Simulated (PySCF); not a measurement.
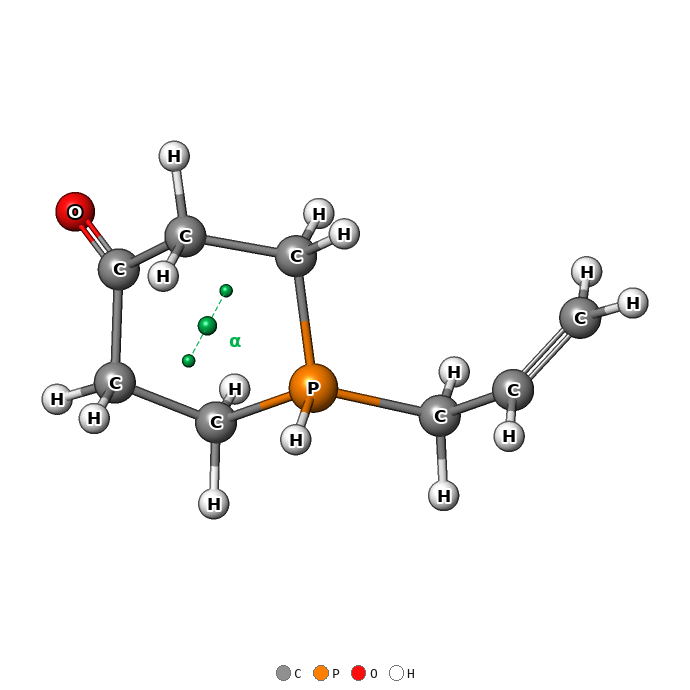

The small points mark where nucleus-independent chemical shifts (NICS) were computed: at the centre of each lettered ring and 1 Å above and below it. The species has charge +1 and is a spin singlet. Computed geometry: GFN2-xTB optimisation. No frequency run is at hand to confirm it as a minimum. Properties computed with GIAO PBE0/pcSseg-1 NMR shielding, non-relativistic, gas phase (PySCF 2.14.0).

Give NICS(0), NICS(1) and the out-of-plane component NICS(1)zz for each ring (means of the two sides).

```
ring  members  NICS(0)  NICS(1)  NICS(1)zz
   α      C5P     −0.7     −1.5        4.3
```

Values in ppm.

Question. What do the values say about the ring currents?

Answer. Ring α: weak, as in a non-aromatic ring. NICS is one index among several.

The geometry is semi-empirical. Around P such bond lengths and angles can be off by a tenth of an ångström or more and by several degrees, and values that hang on the shape move with them.

Time and hardware: the PBE0/pcSseg-1 NMR shielding run behind this (24 atoms in its input) took 4.2 min of wall time on one thread (processor not recorded).
